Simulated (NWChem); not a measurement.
# Run report: C₃H₆O₂, single-point calculation

C₃H₆O₂, SMILES CCOC=O, computed with PBE0/SBKJC-VDZ, RKS, core potentials SBKJC-VDZ (NWChem 7.3.0).

The geometry comes from this level: PBE0-D4/def2-TZVP.

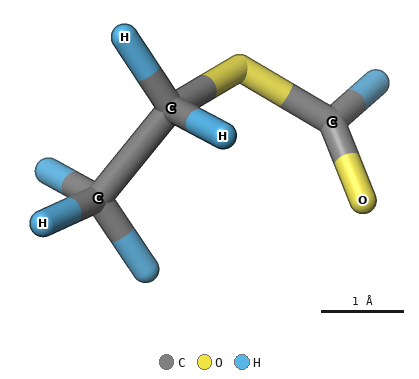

Fig. 1: The structure as given in the input (stick view, seen at a tilt).

Key numbers

- outcome: converged
- total energy: −52.364424 hartree
- hardware: 1 thread of Intel Xeon @ 2.50GHz (Skylake/Cascade Lake), 16 GiB of memory available, shared host
- wall time: 13 s
- peak memory: 0.12 GiB

Input file
```
start mymol
title "C3H6O2"
memory 2200 mb

geometry noautosym nocenter noautoz
  C       -0.299500      -0.524900       1.232400
  C        0.160800       0.664100       0.426200
  O       -0.490700       0.711500      -0.855000
  C        0.057300      -0.014800      -1.824100
  O        1.038300      -0.694200      -1.733000
  H        0.156600      -0.494600       2.224600
  H       -0.004700      -1.457900       0.750600
  H       -1.384300      -0.515300       1.354300
  H        1.240500       0.642300       0.270000
  H       -0.114700       1.603600       0.905800
  H       -0.534200       0.107100      -2.743600
end

basis spherical bse
  * library SBKJC-VDZ
end

ecp bse
  C library SBKJC-VDZ
  O library SBKJC-VDZ
end

dft
  xc pbe0
  grid fine
  convergence energy 1e-08
  maxiter 100
  mulliken
  print low
end

task dft energy
```

Command:
```bash
nwchem mymol.nw > mymol.out
```

Log
```
Northwest Computational Chemistry Package (NWChem) 7.3.0
             --------------------------------------------------------

           Job information
           ---------------

    nwchem branch   = 7.3.0
    use scalapack   = T
    input           = mymol.nw
    prefix          = mymol.
    data base       = ./mymol.db
    status          = startup
    nproc           =        1

           Memory information
           ------------------

    heap     =     72089596 doubles =      550.0 Mbytes
    stack    =     72089601 doubles =      550.0 Mbytes
    global   =    144179200 doubles =     1100.0 Mbytes (distinct from heap & stack)
    total    =    288358397 doubles =     2200.0 Mbytes
    verify   = yes
    hardfail = no

           Directory information
           ---------------------

  0 permanent = .
  0 scratch   = .

                                NWChem Input Module
                                -------------------

                                      C3H6O2
                                      ------

 Scaling coordinates for geometry "geometry" by  1.889725989
 (inverse scale =  0.529177249)

                             Geometry "geometry" -> ""
                             -------------------------

 Output coordinates in angstroms (scale by  1.889725989 to convert to a.u.)

  No.       Tag          Charge          X              Y              Z
 ---- ---------------- ---------- -------------- -------------- --------------
    1 C                    6.0000    -0.29950000    -0.52490000     1.23240000
    2 C                    6.0000     0.16080000     0.66410000     0.42620000
    3 O                    8.0000    -0.49070000     0.71150000    -0.85500000
    4 C                    6.0000     0.05730000    -0.01480000    -1.82410000
    5 O                    8.0000     1.03830000    -0.69420000    -1.73300000
    6 H                    1.0000     0.15660000    -0.49460000     2.22460000
    7 H                    1.0000    -0.00470000    -1.45790000     0.75060000
    8 H                    1.0000    -1.38430000    -0.51530000     1.35430000
    9 H                    1.0000     1.24050000     0.64230000     0.27000000
   10 H                    1.0000    -0.11470000     1.60360000     0.90580000
   11 H                    1.0000    -0.53420000     0.10710000    -2.74360000

      Atomic Mass
      -----------

      C                 12.000000
      O                 15.994910
      H                  1.007825

 Effective nuclear repulsion energy (a.u.)     181.4037710857

            Nuclear Dipole moment (a.u.)
            ----------------------------
        X                 Y               Z
 ---------------- ---------------- ----------------
     6.1446330245     1.4550890112   -35.7825285116

            XYZ format geometry
            -------------------
    11
 geometry
 C                    -0.29950000    -0.52490000     1.23240000
 C                     0.16080000     0.66410000     0.42620000
 O                    -0.49070000     0.71150000    -0.85500000
 C                     0.05730000    -0.01480000    -1.82410000
 O                     1.03830000    -0.69420000    -1.73300000
 H                     0.15660000    -0.49460000     2.22460000
 H                    -0.00470000    -1.45790000     0.75060000
 H                    -1.38430000    -0.51530000     1.35430000
 H                     1.24050000     0.64230000     0.27000000
 H                    -0.11470000     1.60360000     0.90580000
 H                    -0.53420000     0.10710000    -2.74360000

 ==============================================================================
                                internuclear distances
 ------------------------------------------------------------------------------
       center one      |      center two      | atomic units |  angstroms
 ------------------------------------------------------------------------------
    2 C                |   1 C                |     2.85064  |     1.50849
    3 O                |   2 C                |     2.71764  |     1.43811
    4 C                |   3 O                |     2.51196  |     1.32927
    5 O                |   4 C                |     2.26156  |     1.19676
    6 H                |   1 C                |     2.06440  |     1.09243
    7 H                |   1 C                |     2.06104  |     1.09065
    8 H                |   1 C                |     2.06296  |     1.09167
    9 H                |   2 C                |     2.06199  |     1.09116
   10 H                |   2 C                |     2.06021  |     1.09022
   11 H                |   4 C                |     2.07888  |     1.10010
 ------------------------------------------------------------------------------
                         number of included internuclear distances:         10
 ==============================================================================

 ==============================================================================
                                 internuclear angles
 ------------------------------------------------------------------------------
        center 1       |       center 2       |       center 3       |  degrees
 ------------------------------------------------------------------------------
    2 C                |   1 C                |   6 H                |   109.64
    2 C                |   1 C                |   7 H                |   110.84
    2 C                |   1 C                |   8 H                |   110.85
    6 H                |   1 C                |   7 H                |   108.19
    6 H                |   1 C                |   8 H                |   108.25
    7 H                |   1 C                |   8 H                |   108.99
    1 C                |   2 C                |   3 O                |   111.34
    1 C                |   2 C                |   9 H                |   111.27
    1 C                |   2 C                |  10 H                |   111.53
    3 O                |   2 C                |   9 H                |   108.75
    3 O                |   2 C                |  10 H                |   104.42
    9 H                |   2 C                |  10 H                |   109.28
    2 C                |   3 O                |   4 C                |   116.41
    3 O                |   4 C                |   5 O                |   126.34
    3 O                |   4 C                |  11 H                |   109.10
    5 O                |   4 C                |  11 H                |   124.56
 ------------------------------------------------------------------------------
                            number of included internuclear angles:         16
 ==============================================================================

 Summary of "ao basis" -> "" (spherical)
 ------------------------------------------------------------------------------
       Tag                 Description            Shells   Functions and Types
 ---------------- ------------------------------  ------  ---------------------
 *                         SBKJC-VDZ                  on all atoms

                 ECP       "ecp basis" -> "" (cartesian)
                -----
  [basis functions not shown]

                                 NWChem DFT Module
                                 -----------------

                                      C3H6O2

                      Basis "ao basis" -> "ao basis" (spherical)
                      -----
  [basis functions not shown]

 Summary of "ao basis" -> "ao basis" (spherical)
 ------------------------------------------------------------------------------
       Tag                 Description            Shells   Functions and Types
 ---------------- ------------------------------  ------  ---------------------
 C                         SBKJC-VDZ                 4        8   2s2p
 O                         SBKJC-VDZ                 4        8   2s2p
 H                         SBKJC-VDZ                 2        2   2s

  Caching 1-el integrals
   Time after variat. SCF:      0.2

     ---------------------------------------------
      Total Density - Mulliken Population Analysis
     ---------------------------------------------

    Atom       Charge   Shell Charges
 -----------   ------   -------------------------------------------------------
    1 C    4     4.61   1.19  2.71  0.14  0.57
    2 C    4     4.16   1.14  2.33  0.21  0.48
    3 O    6     6.32   1.41  3.70  0.26  0.95
    4 C    4     3.52   1.10  1.86  0.25  0.31
    5 O    6     6.62   1.44  3.89  0.29  0.99
    6 H    1     0.77   0.40  0.37
    7 H    1     0.79   0.41  0.38
    8 H    1     0.80   0.41  0.39
    9 H    1     0.80   0.42  0.38
   10 H    1     0.78   0.43  0.36
   11 H    1     0.82   0.41  0.41
   Time prior to 1st pass:      0.2

           Memory utilization after 1st SCF pass:
           Heap Space remaining (MW):       36.67            36672364
          Stack Space remaining (MW):       72.09            72089036

   convergence    iter        energy       DeltaE   RMS-Dens  Diis-err    time
 ---------------- ----- ----------------- --------- --------- ---------  ------
 d= 0,ls=0.0,diis     1    -52.2256382078 -1.54D+02  3.84D-02  9.43D-01     1.8
 d= 0,ls=0.0,diis     2    -52.0101809640  2.15D-01  2.58D-02  3.28D+00     2.9
 d= 0,ls=0.0,diis     3    -52.3519916311 -3.42D-01  5.63D-03  1.13D-01     4.0
 d= 0,ls=0.0,diis     4    -52.3623588609 -1.04D-02  1.86D-03  1.98D-02     5.1
 d= 0,ls=0.0,diis     5    -52.3643450507 -1.99D-03  4.85D-04  6.25D-04     6.3
  Resetting Diis
 d= 0,ls=0.0,diis     6    -52.3644226653 -7.76D-05  8.84D-05  1.04D-05     7.5
 d= 0,ls=0.0,diis     7    -52.3644239713 -1.31D-06  3.68D-05  9.36D-07     8.7
 d= 0,ls=0.0,diis     8    -52.3644239709  3.98D-10  1.82D-05  9.95D-07     9.9
 d= 0,ls=0.0,diis     9    -52.3644240962 -1.25D-07  3.46D-06  7.00D-08    11.2
 d= 0,ls=0.0,diis    10    -52.3644241034 -7.22D-09  7.03D-07  6.01D-10    12.4

         Total DFT energy =      -52.364424103426
      One electron energy =     -283.157544116234
           Coulomb energy =      143.400097133503
    Exchange-Corr. energy =      -14.359867040764
 Nuclear repulsion energy =      101.752889920069

 Numeric. integr. density =       30.000003405282

     Total iterative time =     12.2s

     ---------------------------------------------
      Total Density - Mulliken Population Analysis
     ---------------------------------------------

    Atom       Charge   Shell Charges
 -----------   ------   -------------------------------------------------------
    1 C    4     4.38   1.13  2.74  0.00  0.50
    2 C    4     4.28   1.13  2.61  0.13  0.40
    3 O    6     6.09   1.40  3.61  0.27  0.81
    4 C    4     4.22   1.12  2.51  0.20  0.39
    5 O    6     6.10   1.42  3.54  0.29  0.85
    6 H    1     0.84   0.45  0.39
    7 H    1     0.82   0.45  0.37
    8 H    1     0.85   0.45  0.39
    9 H    1     0.81   0.46  0.35
   10 H    1     0.80   0.46  0.34
   11 H    1     0.82   0.45  0.37

     -------------------------------------------
      Total Density - Lowdin Population Analysis
     -------------------------------------------

    Atom       Charge   Shell Charges
 -----------   ------   -------------------------------------------------------
    1 C    4     4.41   0.75  2.47  0.27  0.91
    2 C    4     4.09   0.71  2.36  0.26  0.76
    3 O    6     6.30   1.12  3.41  0.44  1.34
    4 C    4     3.78   0.67  2.21  0.25  0.65
    5 O    6     6.33   1.14  3.35  0.50  1.35
    6 H    1     0.84   0.46  0.39
    7 H    1     0.84   0.46  0.38
    8 H    1     0.85   0.46  0.39
    9 H    1     0.84   0.47  0.38
   10 H    1     0.85   0.47  0.38
   11 H    1     0.86   0.47  0.39

 Task  times  cpu:       12.3s     wall:       12.3s
 Total times  cpu:       12.4s     wall:       12.4s
```

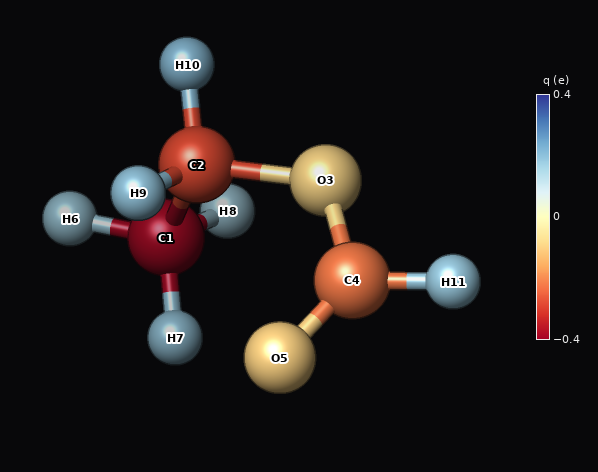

Fig. 2: Mulliken charges, as the colour of each atom (ball-and-stick view, seen at a tilt; atoms are numbered from 1 in the order of the input). By element: C −0.38 to −0.22, O −0.10 to −0.09 and H +0.15 to +0.20 e.
